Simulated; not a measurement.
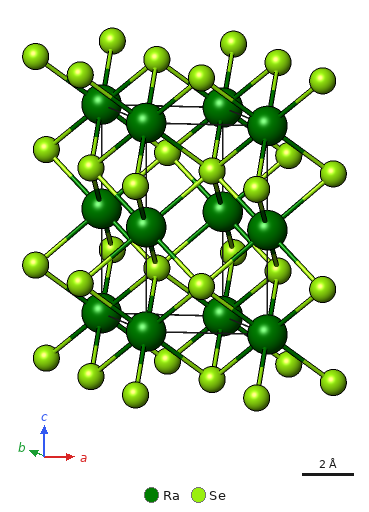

Starting structure of solid RaSe (built on the NiAs type) (coarse preliminary run). The picture is a ball-and-stick view of the cell of the calculation, seen slightly off an axis.

Case: volume 41.767 Å^3/atom.

All numbers below come from an electronic-structure code, DFT PBEsol, scalar-relativistic, plane waves, PAW.

Input file:
```yaml
crystal:
  lattice:
    - [4.8188029448, 0.0, 0.0]
    - [-2.4094014724, 4.173205766, 0.0]
    - [0.0, 0.0, 8.3076753844]
  atoms:
    - { symbol: Ra, position: [0.0, 0.0, 0.0] }
    - { symbol: Ra, position: [0.0, 0.0, 0.5] }
    - { symbol: Se, position: [0.3333333333, 0.6666666667, 0.25] }
    - { symbol: Se, position: [0.6666666667, 0.3333333333, 0.75] }
basis:
  ecutwfc: 600
  ecutrho_ratio: 5
kpoints:
  mp_grid: { grid: [4, 4, 4] }
hamiltonian:
  xc: pbesol
scf:
  occupations: { method: gaussian, width: 0.05 }
output:
  forces: true
  stress: true
  eigenvalues: true
relax:
  f_tol: 0.04
  max_steps: 40
  cell: { stress_tol: 0.4, fix: [volume] }
```

Launched with:
```bash
dft run input.yaml --threads 4 --pin off --max-ram 8192MiB --backend cpu --events-out ev --progress --plain --runs-dir out
```

**What does the optimiser find from here?**

Over 1 accepted move (2 points after the start) the energy falls by 0.7 meV per atom. All forces vanish by symmetry, so only the cell relaxes. Pressure: −2.39 GPa at the start and −2.42 GPa at the end. At 1 point the geometry stayed and the basis and grid were re-selected for the new cell (energy shift of less than 0.05 meV per atom at most each time). The atoms keep their places relative to the cell (all moves are under 0.005 Å). The drawn cell changes at constant volume: a = b 4.819 → 4.795 Å (−0.5 %), c 8.308 → 8.389 Å (+1.0 %). The space group stays P6_3/mmc (No. 194). The run took 9.4 s on 4 threads of Arm Neoverse V1, on a shared host, peak memory 0.97 GiB.

Step by step:

```json
{"step": "0", "E − E(0), meV/atom": "0.00", "pressure, GPa": "-2.39", "note": ""}
{"step": "1", "E − E(0), meV/atom": "-0.73", "pressure, GPa": "-2.42", "note": ""}
{"step": "2", "E − E(0), meV/atom": "-0.73", "pressure, GPa": "-2.42", "note": "same geometry, new basis"}
```

Final geometry:

```
Ra Se
1.0
     4.79548    0.00000    0.00000
    -2.39774    4.15301    0.00000
     0.00000    0.00000    8.38869
Ra Se
2 2
Direct
  0.00000 0.00000 0.00000
  0.00000 0.00000 0.50000
  0.33333 0.66667 0.25000
  0.66667 0.33333 0.75000
```

After the run, drawn alike:

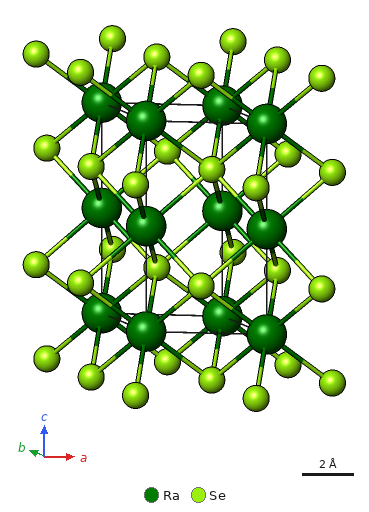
